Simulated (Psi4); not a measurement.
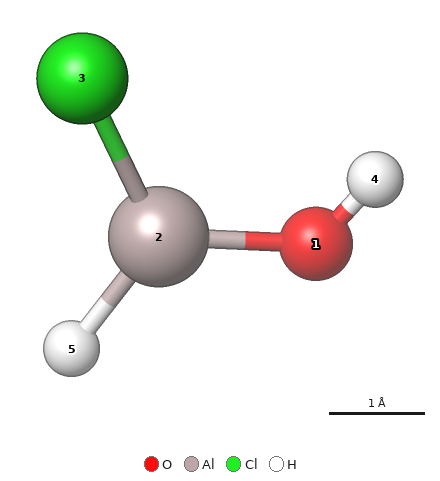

The input geometry (ball-and-stick view, seen at a tilt; atoms are numbered from 1 in the order of the input). Sticks mark near contacts.

**AlH2ClO: excited-state calculation**

System: AlH2ClO, SMILES [OH][AlH][Cl].
Method: CIS/def2-SVP, RHF (Psi4 1.11).

The geometry comes from this level: PBE0-D4/def2-TZVP.

Input (calc.inp)
```python
memory 1.6 GB

molecule {
  0 1
  O     -2.09778497     0.70089942    -0.97207512
  Al     0.81447196     0.34941036     0.25983734
  Cl     2.10685566    -3.26053346     1.25251048
  H     -3.24938407    -0.65970339    -1.26517164
  H      2.51994979     2.73065425     0.64666428
  units au
  symmetry c1
}

set {
  basis def2-SVP
  puream true
  scf_type pk
  save_jk true
}

from psi4.driver.procrouting.response.scf_response import tdscf_excitations
E, wfn = energy("hf", return_wfn=True)
states = tdscf_excitations(wfn, states=2, tda=True)
print_variables()
```

Run on 1 thread of AMD EPYC (Zen 4), 16 GiB of memory available, shared host.

Command:
```bash
psi4 -n 1 calc.inp calc.out
```

What the program printed
```
Psi4 1.11 release

   => Loading Basis Set <=

    Name: DEF2-SVP
    Role: ORBITAL
    Keyword: BASIS

         ---------------------------------------------------------
                                   SCF
                              RHF Reference
                        1 Threads,   1525 MiB Core
         ---------------------------------------------------------

  ==> Geometry <==

    Molecular point group: c1
    Full point group: C1

    Geometry (in Bohr), charge = 0, multiplicity = 1:

       Center              X                  Y                   Z               Mass
    ------------   -----------------  -----------------  -----------------  -----------------
         O           -2.865171971161     1.842600411644    -1.405262286438    15.994914619570
         AL           0.047084958839     1.491111351644    -0.173349826438    26.981538530000
         CL           1.339468658839    -2.118832468356     0.819323313562    34.968852682000
         H           -4.016771071161     0.481997601644    -1.698358806438     1.007825032230
         H            1.752562788839     3.872355241644     0.213477113562     1.007825032230

  Running in c1 symmetry.

  Rotational constants: A =      0.82803  B =      0.12381  C =      0.10771 [cm^-1]
  Rotational constants: A =  24823.75270  B =   3711.79348  C =   3228.97774 [MHz]
  Nuclear repulsion =  129.301590710630848

  Charge       = 0
  Multiplicity = 1
  Electrons    = 40
  Nalpha       = 20
  Nbeta        = 20

  ==> Algorithm <==

  SCF Algorithm Type is PK.
  DIIS enabled.
  MOM disabled.
  Fractional occupation disabled.
  Guess Type is SAD.
  Energy threshold   = 1.00e-06
  Density threshold  = 1.00e-06
  Integral threshold = 1.00e-12

  ==> Primary Basis <==

  Basis Set: DEF2-SVP
    Blend: DEF2-SVP
    Number of shells: 28
    Number of basis functions: 60
    Number of Cartesian functions: 63
    Spherical Harmonics?: true
    Max angular momentum: 2

  ==> Integral Setup <==

  Using in-core PK algorithm.
   Calculation information:
      Number of atoms:                   5
      Number of AO shells:              28
      Number of primitives:             58
      Number of atomic orbitals:        63
      Number of basis functions:        60

      Integral cutoff                 1.00e-12
      Number of threads:                 1

  Performing in-core PK
  Using 3350730 doubles for integral storage.
  We computed 74377 shell quartets total.
  Whereas there are 82621 unique shell quartets.

  ==> DiskJK: Disk-Based J/K Matrices <==

    J tasked:                  Yes
    K tasked:                  Yes
    wK tasked:                  No
    Memory [MiB]:             1144
    Schwarz Cutoff:          1E-12

  Minimum eigenvalue in the overlap matrix is 2.6798709138E-02.
  Reciprocal condition number of the overlap matrix is 6.8367862068E-03.
    Using symmetric orthogonalization.

  ==> Pre-Iterations <==

  SCF Guess: Superposition of Atomic Densities via on-the-fly atomic UHF (no occupation information).

   -------------------------
    Irrep   Nso     Nmo
   -------------------------
     A         60      60
   -------------------------
    Total      60      60
   -------------------------

  ==> Iterations <==

                        Total Energy        Delta E     RMS |[F,P]|

   @RHF iter SAD:  -776.38679872858734   -7.76387e+02   0.00000e+00
   @RHF iter   1:  -777.19420614977810   -8.07407e-01   8.08629e-03 DIIS/ADIIS
   @RHF iter   2:  -777.25332742993396   -5.91213e-02   5.36362e-03 DIIS/ADIIS
   @RHF iter   3:  -777.29077537335320   -3.74479e-02   4.20014e-04 DIIS/ADIIS
   @RHF iter   4:  -777.29117247036936   -3.97097e-04   1.13178e-04 DIIS/ADIIS
   @RHF iter   5:  -777.29120541379223   -3.29434e-05   2.17174e-05 DIIS
   @RHF iter   6:  -777.29120734727621   -1.93348e-06   5.92395e-06 DIIS
   @RHF iter   7:  -777.29120752266385   -1.75388e-07   1.31037e-06 DIIS
   @RHF iter   8:  -777.29120753217012   -9.50627e-09   2.85423e-07 DIIS
  Energy and wave function converged.

  ==> Post-Iterations <==

    Orbital Energies [Eh]
    ---------------------

    Doubly Occupied:

       1A   -104.777702     2A    -58.490325     3A    -20.544014
       4A    -10.541777     5A     -8.016024     6A     -8.014184
       7A     -8.014045     8A     -4.923742     9A     -3.243058
      10A     -3.241724    11A     -3.239909    12A     -1.296703
      13A     -1.074012    14A     -0.697539    15A     -0.568179
      16A     -0.524929    17A     -0.514464    18A     -0.477772
      19A     -0.466467    20A     -0.452712

    Virtual:

      21A      0.082264    22A      0.105654    23A      0.168191
      24A      0.220065    25A      0.247931    26A      0.267288
      27A      0.446427    28A      0.451156    29A      0.526663
      30A      0.570059    31A      0.614117    32A      0.646085
      33A      0.674193    34A      0.820747    35A      0.909907
      36A      0.929584    37A      0.999244    38A      1.048530
      39A      1.060864    40A      1.093610    41A      1.146750
      42A      1.205449    43A      1.228387    44A      1.240267
      45A      1.296995    46A      1.362755    47A      1.408448
      48A      1.545051    49A      1.637553    50A      1.741725
      51A      1.811948    52A      1.909133    53A      2.010430
      54A      2.355169    55A      2.584115    56A      3.058644
      57A      3.206398    58A      3.342345    59A      3.528094
      60A      4.104832

    Final Occupation by Irrep:
              A
    DOCC [    20 ]
    NA   [    20 ]
    NB   [    20 ]

  @RHF Final Energy:  -777.29120753217012

   => Energetics <=

    Nuclear Repulsion Energy =            129.3015907106308475
    One-Electron Energy =               -1334.9470457077572974
    Two-Electron Energy =                 428.3542474649564156
    Total Energy =                       -777.2912075321701195

Computation Completed

Properties will be evaluated at   0.000000,   0.000000,   0.000000 [a0]

Properties computed using the SCF density matrix

 Multipole Moments:

 ------------------------------------------------------------------------------------
     Multipole            Electronic (a.u.)      Nuclear  (a.u.)        Total (a.u.)
 ------------------------------------------------------------------------------------

 L = 1.  Multiply by 2.5417464519 to convert [e a0] to [Debye]
 Dipole X            :          1.5006278           -1.8025124           -0.3018846
 Dipole Y            :         -2.5343428            2.4594517           -0.0748910
 Dipole Z            :          0.9390805           -1.0520314           -0.1129509
 Magnitude           :                                                    0.3309091

 ------------------------------------------------------------------------------------

	total time  =          1 seconds =       0.02 minutes

******************************************************************************************
**********                               WARNING                                **********
**********       The names of excited state variables changed between 1.5       **********
**********     and 1.6. For a quick solution, remove the symmetry specifier     **********
**********   from the variable name. For full details, see 'Notes on Psivars'   **********
**********                        in the documentation.                         **********
******************************************************************************************

         ---------------------------------------------------------
                         TDSCF excitation energies
         ---------------------------------------------------------

  ==> Options <==

     Residual threshold  : 1.0000e-04
     Initial guess       : denominators
     Reference           : RHF
     Solver type         : TDA (Davidson)

  ==> Requested Excitations <==

      2 singlet states with A symmetry

  ==> Seeking the lowest 2 singlet states with A symmetry

                         Generalized Davidson Solver

  ==> Options <==

    Max number of iterations        = 60
    Eigenvector tolerance           = 1.0000e-04
    Max number of expansion vectors = 400

  => Iterations <=
                           Max[D[value]]     Max[|R|]   # vectors
  DavidsonSolver iter   1:   3.46390e-01  6.57135e-02      8
  DavidsonSolver iter   2:   9.51555e-03  1.34782e-02     10
  DavidsonSolver iter   3:   4.66021e-04  9.45164e-03     12
  DavidsonSolver iter   4:   2.14983e-04  5.78311e-03     14
  DavidsonSolver iter   5:   4.84145e-05  3.53341e-03     16
  DavidsonSolver iter   6:   4.79437e-05  4.01292e-03     18
  DavidsonSolver iter   7:   8.52282e-06  9.51620e-04     20
  DavidsonSolver iter   8:   8.50262e-07  3.28588e-04     22
  DavidsonSolver iter   9:   4.43861e-08  6.79957e-05     24      Converged

******************************************************************************************
**********                               WARNING                                **********
**********  Length-gauge rotatory strengths are **NOT** gauge-origin invariant  **********
******************************************************************************************

                                    Excitation Energy         Total Energy        Oscillator Strength             Rotatory Strength
     #   Sym: GS->ES (Trans)        au              eV              au          au (length)    au (velocity)    au (length)    au (velocity)
    ---- -------------------- --------------- --------------- --------------- --------------- --------------- --------------- ---------------
     1        A->A (1 A)       0.31280         8.51164        -776.97841       0.0381          0.0119         -0.0001         -0.0001
     2        A->A (1 A)       0.33609         9.14541        -776.95512       0.0013          0.0000          0.0008          0.0009

Contributing excitations
Only contributions with abs(coeff) > 1.00e-01 will be printed:

Excited State    1 (1 A):   0.31280 au   145.66 nm f = 0.0381
  Sums of squares: Xssq =  1.000000e+00
     18a  ->  21a     0.310322 ( 9.630%)
     20a  ->  21a     0.924259 (85.425%)
     20a  ->  27a     0.102502 ( 1.051%)

Excited State    2 (1 A):   0.33609 au   135.57 nm f = 0.0013
  Sums of squares: Xssq =  1.000000e+00
     16a  ->  21a     0.118191 ( 1.397%)
     18a  ->  21a     0.858139 (73.640%)
     19a  ->  22a    -0.331540 (10.992%)
     20a  ->  21a    -0.303811 ( 9.230%)

******************************************************************************************
**********                               WARNING                                **********
**********       The names of excited state variables changed between 1.5       **********
**********     and 1.6. For a quick solution, remove the symmetry specifier     **********
**********   from the variable name. For full details, see 'Notes on Psivars'   **********
**********                        in the documentation.                         **********
******************************************************************************************

  Variable Map:
  ----------------------------------------------------------------------------
  "CURRENT ENERGY"           =>    -777.291207532170
  "CURRENT REFERENCE ENERGY" =>    -777.291207532170
  "DD SOLVATION ENERGY"      =>       0.000000000000
  "HF KINETIC ENERGY"        =>     777.018565420066
  "HF POTENTIAL ENERGY"      =>   -1554.309772952236
  "HF TOTAL ENERGY"          =>    -777.291207532170
  "HF VIRIAL RATIO"          =>       2.000350882365
  "NUCLEAR REPULSION ENERGY" =>     129.301590710631
  "ONE-ELECTRON ENERGY"      =>   -1334.947045707757
  "PCM POLARIZATION ENERGY"  =>       0.000000000000
  "PE ENERGY"                =>       0.000000000000
  "SCF ITERATION ENERGY"     =>    -777.291207532170
  "SCF ITERATIONS"           =>       8.000000000000
  "SCF TOTAL ENERGY"         =>    -777.291207532170
  "TWO-ELECTRON ENERGY"      =>     428.354247464956

  Array Variable Map:
  ----------------------------------------------------------------------------
  "CURRENT DIPOLE"           =>      -0.301884550164 ... -0.112950902157 1 by 3
  "SCF DIPOLE"               =>      -0.301884550164 ... -0.112950902157 1 by 3
  "SCF TOTAL ENERGIES"       =>    -776.386798728587 ... -777.291207532170 1 by 9

    Psi4 run time: 0:00:01.85
```

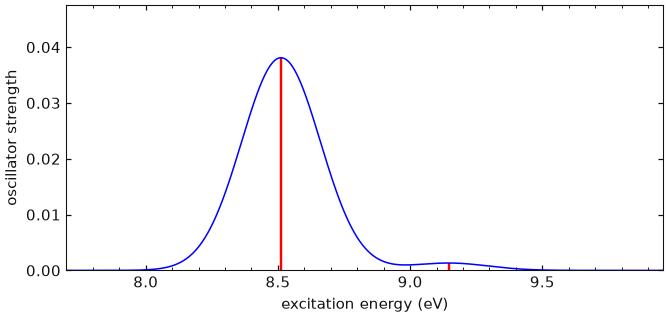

Computed excitations as sticks (degenerate states added up, dark ones marked on the axis), with a Gaussian envelope of 0.35 eV full width at half maximum, scaled to the tallest. Of the 2 states the lowest lies at 8.51 eV (f = 0.038); the strongest line is at 8.51 eV, or 146 nm (f = 0.038).

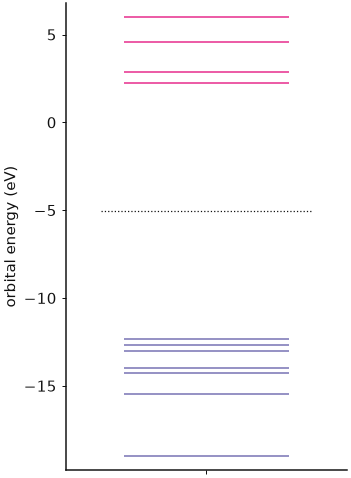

Orbital energies near the frontier (SCF reference); the dotted line parts filled from empty levels, and levels within 0.02 eV of each other stand side by side. Highest filled −12.32 eV, lowest empty 2.24 eV, 14.56 eV apart.

Summary

| quantity | value |
| --- | --- |
| outcome | converged |
| total energy | −777.291208 hartree |
| basis functions | 60 |
| HOMO of the SCF reference | −12.32 eV |
| LUMO of the SCF reference | 2.24 eV |
| lowest excitation | 8.51 eV |
| wall time | 2.9 s |
| peak memory | 0.22 GiB |
